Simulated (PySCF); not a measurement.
**C$_{6}$H$_{10}$O$_{2}$P$_{2}$: density, localisation and related maps**

```xyz
20

C     3.7129   -0.6566   -1.1427
O     2.7403    0.3506   -0.8846
C     2.7334    0.8867    0.3278
O     3.4822    0.6147    1.2268
P     1.4448    2.2158    0.3869
C     0.0833    1.1951   -0.0509
C    -0.8839    0.5559   -0.4016
P    -2.2303   -0.4147   -1.0115
C    -2.2514   -1.6780    0.3510
C    -3.5929    0.6792   -0.3814
H     3.5029   -1.5417   -0.5395
H     3.6369   -0.8895   -2.2014
H     4.7100   -0.2866   -0.8964
H     1.2797    2.1098    1.7736
H    -2.2460   -1.2049    1.3317
H    -3.1441   -2.2934    0.2480
H    -1.3773   -2.3193    0.2562
H    -3.4481    0.9242    0.6700
H    -3.6122    1.5973   -0.9656
H    -4.5452    0.1661   -0.5091
```

Geometry: GFN2-xTB.

Computed with PySCF 2.14.0, PBE0/pcSseg-1, SCF density, gas phase, non-relativistic.

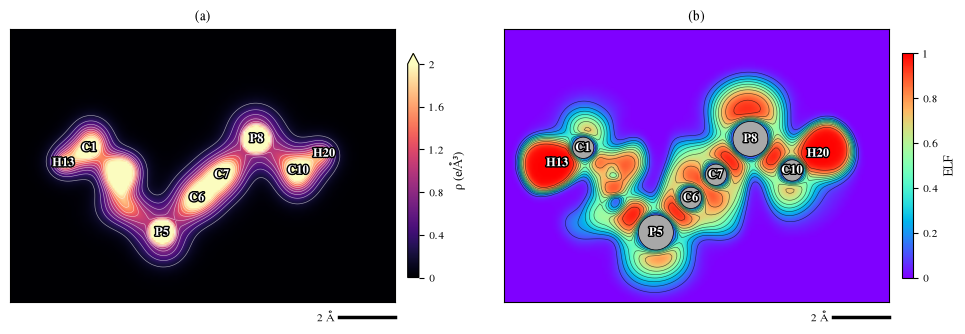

Figure 1. (a) total electron density; (b) ELF on the plane of atoms C7, P8 and C10. Grey discs cover the atomic cores in the ELF map.

### What do the fields say about this system?

The plane passes through C, P and H nuclei.
C–C (1.21 Å): ρ is about 2.7 e/Å³ halfway; the ELF peaks at about 0.85 between the atoms: a short, multiple covalent bond.
C–P (1.76 Å): the density is about 1.2 e/Å³ at the midpoint; the ELF peaks at about 0.95 between the atoms (a shared electron pair).
C–H (1.09 Å): ρ is about 2.1 e/Å³ halfway; the ELF climbs to about 1 towards the hydrogen, as it does in any bond to H: a covalent bond by its length.
C–P (1.86 Å): ρ is about 1.1 e/Å³ halfway; the ELF peaks at about 0.95 between the atoms, as expected for localised, covalent bonding.
The ELF also peaks beside P8, away from the bonds: lone-pair regions.

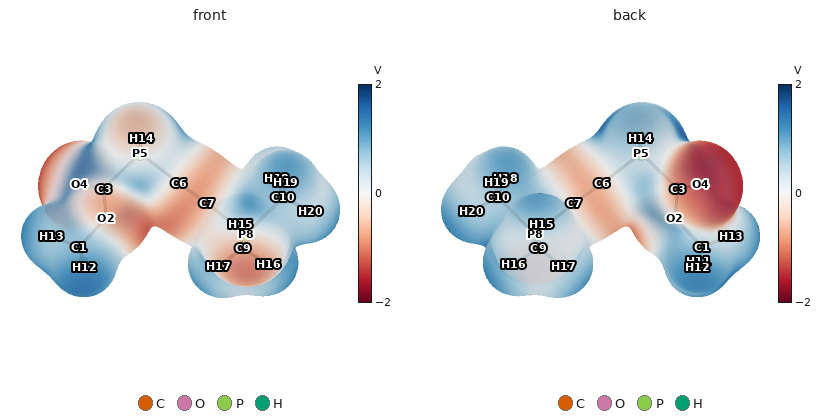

Figure 2. The electrostatic potential painted on the density surface at 0.004 e/bohr³, seen from the front and from behind; the colour scale runs from red (negative) to blue (positive).

### Where is the surface potential most negative and most positive?

The most negative region (about −1.7 V) lies over O4, the most positive (about +1.6 V) over P5 and P8. O4 is a likely acceptor of a hydrogen bond.

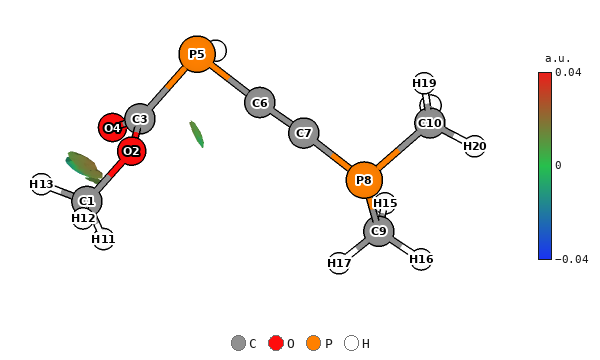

Figure 3. Non-covalent interaction (NCI) plot: the surface where the reduced density gradient is 0.5, for densities under 0.05 a.u., coloured by sign(λ₂)ρ; seen across its widest extent.

### Identify the weak interactions.

Between C6 and P5 on one side and O2 and C3 on the other: a weak contact (green); between C1 and H13 on one side and O4 and C3 on the other: a weak contact (green).

The PBE0/pcSseg-1 NMR shielding run behind this (20 atoms in its input) took 3 min of wall time on one thread (processor not recorded).
